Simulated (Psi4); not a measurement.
**CAlClFNO (charge +1): single-point calculation**

The run: single-point calculation of CAlClFNO, charge +1, multiplicity 2. Method and program: MN15/cc-pVDZ, UKS (Psi4 1.11).

The geometry is that of the parent species in another charge or spin state. The geometry comes from this level: PBE0-D4/def2-TZVP.

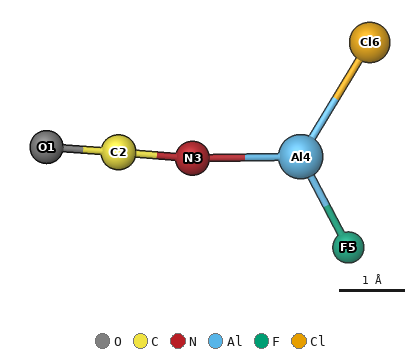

**Figure 1.** The input geometry (ball-and-stick view, seen at an oblique angle; atoms are numbered from 1 in the order of the input). Sticks mark near contacts. Bond lengths as drawn: Al–Cl 2.06 Å, Al–F 1.63 Å, Al–N 1.74 Å, C–N 1.20 Å and C–O 1.16 Å.

**Summary**

- outcome: converged
- total energy: −969.869242 hartree
- basis functions: 92
- ⟨S²⟩: 0.766
- hardware: 1 thread of Intel Xeon (Granite Rapids), 12 GiB of memory available, shared host
- wall time: 27 s
- peak memory: 1.1 GiB

**Input file (calclfno.py)**
```python
import psi4

psi4.set_memory(1600000000)
psi4.set_num_threads(1)
psi4.set_output_file('psi4.out', False)

m = psi4.geometry("""
1 2
O     -3.26166729    -0.56937448     4.44822632
C     -1.95492168    -0.46241598     2.68643466
N     -0.60735798    -0.37095324     0.87267552
Al     1.31298171     0.06254993    -1.76387036
F      2.60631027    -2.39655067    -3.10368619
Cl     1.98421243     3.61580197    -3.22727428
units bohr
symmetry c1
""")

psi4.set_options({
    'basis': 'cc-pVDZ',
    'reference': 'uks',
    'puream': True,
    'scf_type': 'df',
    'dft_radial_points': 99,
    'dft_spherical_points': 590,
    'df_basis_scf': 'cc-pvdz-jkfit',
    'maxiter': 100,
})

e_tot = psi4.energy('mn15')
print('E =', round(e_tot, 9))
```

Launched with:
```bash
python calclfno.py
```

**The program's output**
```
Psi4 1.11 release

   => Loading Basis Set <=

    Name: CC-PVDZ
    Role: ORBITAL
    Keyword: BASIS

         ---------------------------------------------------------
                                   SCF
                              UKS Reference
                        1 Threads,   1525 MiB Core
         ---------------------------------------------------------

  ==> Geometry <==

    Molecular point group: c1
    Full point group: C1

    Geometry (in Bohr), charge = 1, multiplicity = 2:

       Center              X                  Y                   Z               Mass
    ------------   -----------------  -----------------  -----------------  -----------------
         O           -3.832594008003    -1.079732935728     5.292532595716    15.994914619570
         C           -2.525848398003    -0.972774435728     3.530740935716    12.000000000000
         N           -1.178284698003    -0.881311695728     1.716981795716    14.003074004430
         AL           0.742054991997    -0.447808525728    -0.919564084284    26.981538530000
         F            2.035383551997    -2.906909125728    -2.259379914284    18.998403162730
         CL           1.413285711997     3.105443514272    -2.382968004284    34.968852682000

  Running in c1 symmetry.

  Rotational constants: A =      0.13278  B =      0.03903  C =      0.03016 [cm^-1]
  Rotational constants: A =   3980.69711  B =   1170.14690  C =    904.31794 [MHz]
  Nuclear repulsion =  298.716656658185627

  Charge       = 1
  Multiplicity = 2
  Electrons    = 59
  Nalpha       = 30
  Nbeta        = 29

  ==> Algorithm <==

  SCF Algorithm Type is DF.
  DIIS enabled.
  MOM disabled.
  Fractional occupation disabled.
  Guess Type is SAD.
  Energy threshold   = 1.00e-06
  Density threshold  = 1.00e-06
  Integral threshold = 1.00e-12

  ==> Primary Basis <==

  Basis Set: CC-PVDZ
    Blend: CC-PVDZ
    Number of shells: 40
    Number of basis functions: 92
    Number of Cartesian functions: 98
    Spherical Harmonics?: true
    Max angular momentum: 2

  ==> DFT Potential <==

   => LibXC <=

    Version 7.1.2

   => Composite Functional: MN15 <=

   MN15 Hybrid Meta-GGA Exchange-Correlation Functional

    Deriv               =              1
    GGA                 =           TRUE
    Meta                =           TRUE

    Exchange Hybrid     =           TRUE
    MP2 Hybrid          =          FALSE

   => Exchange Functionals <=

    1.0000   XC_HYB_MGGA_X_MN15

   => Exact (HF) Exchange <=

    0.4400               HF

   => Correlation Functionals <=

    1.0000   XC_MGGA_C_MN15

   => LibXC Density Thresholds  <==

    XC_MGGA_C_MN15:  1.00E-15
    XC_HYB_MGGA_X_MN15:  1.00E-15

   => Molecular Quadrature <=

    Radial Scheme          =       TREUTLER
    Pruning Scheme         =           NONE
    Nuclear Scheme         =       TREUTLER

    Blocking Scheme        =         OCTREE
    BS radius alpha        =              1
    Pruning alpha          =              1
    Radial Points          =             99
    Spherical Points       =            590
    Total Points           =         334602
    Total Blocks           =           2507
    Max Points             =            256
    Max Functions          =             92
    Weights Tolerance      =       1.00E-15

   => Loading Basis Set <=

    Name: CC-PVDZ-JKFIT
    Role: JKFIT
    Keyword: DF_BASIS_SCF

  ==> Integral Setup <==

  DFHelper Memory: AOs need 0.033 GiB; user supplied 0.033 GiB.
  SCF_SUBTYPE=INCORE selected. In-core MEM_DF algorithm will be used.
  Using in-core AOs.

  ==> MemDFJK: Density-Fitted J/K Matrices <==

    J tasked:                   Yes
    K tasked:                   Yes
    wK tasked:                   No
    Memory [MiB]:                34
    Algorithm:                 Core
    Schwarz Cutoff:           1E-12
    Mask sparsity (%):       5.7420
    Fitting Condition:        1E-10

   => Auxiliary Basis Set <=

  Basis Set: CC-PVDZ-JKFIT
    Blend: CC-PVDZ-JKFIT
    Number of shells: 168
    Number of basis functions: 504
    Number of Cartesian functions: 584
    Spherical Harmonics?: true
    Max angular momentum: 3

  Cached 50.0% of DFT collocation blocks in 0.790 [GiB].

  Minimum eigenvalue in the overlap matrix is 4.1974409802E-03.
  Reciprocal condition number of the overlap matrix is 1.0689153090E-03.
    Using symmetric orthogonalization.

  ==> Pre-Iterations <==

  SCF Guess: Superposition of Atomic Densities via on-the-fly atomic UHF (no occupation information).

   -------------------------
    Irrep   Nso     Nmo
   -------------------------
     A         92      92
   -------------------------
    Total      92      92
   -------------------------

  ==> Iterations <==

                           Total Energy        Delta E     RMS |[F,P]|

   @DF-UKS iter SAD:  -969.48118037049699   -9.69481e+02   0.00000e+00
   @DF-UKS iter   1:  -969.53868920193588   -5.75088e-02   9.24530e-03 DIIS/ADIIS
   @DF-UKS iter   2:  -968.94579558146154    5.92894e-01   1.55491e-02 DIIS/ADIIS
   @DF-UKS iter   3:  -969.85030578586702   -9.04510e-01   1.27175e-03 DIIS/ADIIS
   @DF-UKS iter   4:  -969.84090061589484    9.40517e-03   2.29413e-03 DIIS/ADIIS
   @DF-UKS iter   5:  -969.86345998020249   -2.25594e-02   9.30140e-04 DIIS/ADIIS
   @DF-UKS iter   6:  -969.86600943080407   -2.54945e-03   6.91177e-04 DIIS/ADIIS
   @DF-UKS iter   7:  -969.86813544824179   -2.12602e-03   3.65430e-04 DIIS/ADIIS
   @DF-UKS iter   8:  -969.86902800316511   -8.92555e-04   1.33123e-04 DIIS/ADIIS
   @DF-UKS iter   9:  -969.86918082349894   -1.52820e-04   7.29255e-05 DIIS
   @DF-UKS iter  10:  -969.86923606640448   -5.52429e-05   1.89154e-05 DIIS
   @DF-UKS iter  11:  -969.86924169226961   -5.62587e-06   6.32601e-06 DIIS
   @DF-UKS iter  12:  -969.86924215428917   -4.62020e-07   2.52571e-06 DIIS
   @DF-UKS iter  13:  -969.86924226491431   -1.10625e-07   7.87962e-07 DIIS
  Energy and wave function converged.

  ==> Post-Iterations <==

   Electrons on quadrature grid:
      Nalpha   =   30.0000001953 ; deviation = 1.953e-07
      Nbeta    =   29.0000001905 ; deviation = 1.905e-07
      Ntotal   =   59.0000003858 ; deviation = 3.858e-07

   @Spin Contamination Metric:   1.566641597E-02
   @S^2 Expected:                7.500000000E-01
   @S^2 Observed:                7.656664160E-01
   @S   Expected:                5.000000000E-01
   @S   Observed:                5.000000000E-01

    Orbital Energies [Eh]
    ---------------------

    Alpha Occupied:

       1A   -100.603487     2A    -55.603761     3A    -24.466320
       4A    -19.192015     5A    -14.441399     6A    -10.484882
       7A     -9.390465     8A     -7.416102     9A     -7.412018
      10A     -7.407593    11A     -4.360311    12A     -3.051427
      13A     -3.047530    14A     -3.046741    15A     -1.445622
      16A     -1.380071    17A     -1.285129    18A     -1.077706
      19A     -0.899780    20A     -0.829446    21A     -0.810364
      22A     -0.798578    23A     -0.703155    24A     -0.679843
      25A     -0.660716    26A     -0.652717    27A     -0.644548
      28A     -0.642670    29A     -0.597235    30A     -0.595051

    Alpha Virtual:

      31A     -0.229472    32A     -0.207687    33A     -0.199213
      34A     -0.135574    35A     -0.093319    36A     -0.055330
      37A     -0.008010    38A      0.014048    39A      0.060597
      40A      0.076997    41A      0.113441    42A      0.117050
      43A      0.140778    44A      0.176992    45A      0.238842
      46A      0.244994    47A      0.283283    48A      0.287109
      49A      0.355473    50A      0.417400    51A      0.439724
      52A      0.499319    53A      0.506691    54A      0.546199
      55A      0.576482    56A      0.592478    57A      0.606316
      58A      0.656877    59A      0.674644    60A      0.680648
      61A      0.765712    62A      0.799777    63A      0.804648
      64A      0.852931    65A      0.892427    66A      0.899559
      67A      1.021404    68A      1.072811    69A      1.087826
      70A      1.136825    71A      1.161542    72A      1.178704
      73A      1.264215    74A      1.317214    75A      1.534021
      76A      1.536423    77A      1.778509    78A      1.949220
      79A      1.950588    80A      2.202079    81A      2.328415
      82A      2.328474    83A      2.410877    84A      2.586271
      85A      2.986002    86A      3.002555    87A      3.181569
      88A      3.395976    89A      3.405075    90A      3.410468
      91A      3.454485    92A      3.490322

    Beta Occupied:

       1A   -100.601938     2A    -55.603862     3A    -24.465737
       4A    -19.185771     5A    -14.435670     6A    -10.486700
       7A     -9.388665     8A     -7.414192     9A     -7.410064
      10A     -7.406568    11A     -4.360477    12A     -3.051567
      13A     -3.047721    14A     -3.046933    15A     -1.429661
      16A     -1.378973    17A     -1.259233    18A     -1.067114
      19A     -0.885265    20A     -0.816168    21A     -0.792625
      22A     -0.766676    23A     -0.701259    24A     -0.661441
      25A     -0.657059    26A     -0.635869    27A     -0.631480
      28A     -0.589059    29A     -0.569629

    Beta Virtual:

      30A     -0.480880    31A     -0.232253    32A     -0.206008
      33A     -0.181078    34A     -0.135026    35A     -0.092656
      36A     -0.043556    37A     -0.007626    38A      0.015277
      39A      0.059348    40A      0.078739    41A      0.114120
      42A      0.115684    43A      0.138986    44A      0.178793
      45A      0.239502    46A      0.247212    47A      0.277333
      48A      0.284804    49A      0.359124    50A      0.419111
      51A      0.449491    52A      0.499428    53A      0.514044
      54A      0.558798    55A      0.585192    56A      0.600948
      57A      0.622257    58A      0.661332    59A      0.677751
      60A      0.693298    61A      0.776141    62A      0.790316
      63A      0.802585    64A      0.850456    65A      0.894881
      66A      0.927375    67A      1.029121    68A      1.071037
      69A      1.095835    70A      1.137304    71A      1.172661
      72A      1.181238    73A      1.269406    74A      1.321987
      75A      1.565930    76A      1.574246    77A      1.787121
      78A      1.945657    79A      1.969826    80A      2.201995
      81A      2.349973    82A      2.352425    83A      2.419926
      84A      2.569643    85A      2.997823    86A      2.998331
      87A      3.183838    88A      3.397088    89A      3.405920
      90A      3.410709    91A      3.455654    92A      3.490975

    Final Occupation by Irrep:
              A
    DOCC [    29 ]
    SOCC [     1 ]
    NA   [    30 ]
    NB   [    29 ]

  @DF-UKS Final Energy:  -969.86924226491431

   => Energetics <=

    Nuclear Repulsion Energy =            298.7166566581856273
    One-Electron Energy =               -1921.5355644355090590
    Two-Electron Energy =                 697.3062326862115015
    DFT Exchange-Correlation Energy =     -44.3565671738024818
    Empirical Dispersion Energy =           0.0000000000000000
    VV10 Nonlocal Energy =                  0.0000000000000000
    Total Energy =                       -969.8692422649143055

  UHF NO Occupations:
  HONO-2 :   28  A 1.9985828
  HONO-1 :   29  A 1.9942705
  HONO-0 :   30  A 1.0000000
  LUNO+0 :   31  A 0.0057295
  LUNO+1 :   32  A 0.0014172
  LUNO+2 :   33  A 0.0003357
  LUNO+3 :   34  A 0.0001144

Computation Completed

Properties will be evaluated at   0.000000,   0.000000,   0.000000 [a0]

Properties computed using the SCF density matrix

 Multipole Moments:

 ------------------------------------------------------------------------------------
     Multipole            Electronic (a.u.)      Nuclear  (a.u.)        Total (a.u.)
 ------------------------------------------------------------------------------------

 L = 1.  Multiply by 2.5417464519 to convert [e a0] to [Debye]
 Dipole X            :          1.1227595           -2.0728114           -0.9500518
 Dipole Y            :         -0.0321245            0.1651548            0.1330303
 Dipole Z            :         -1.4942186            2.7443706            1.2501519
 Magnitude           :                                                    1.5758094

 ------------------------------------------------------------------------------------

	total time  =         26 seconds =       0.43 minutes
```

**Standard output**
```
E = -969.869242265
```
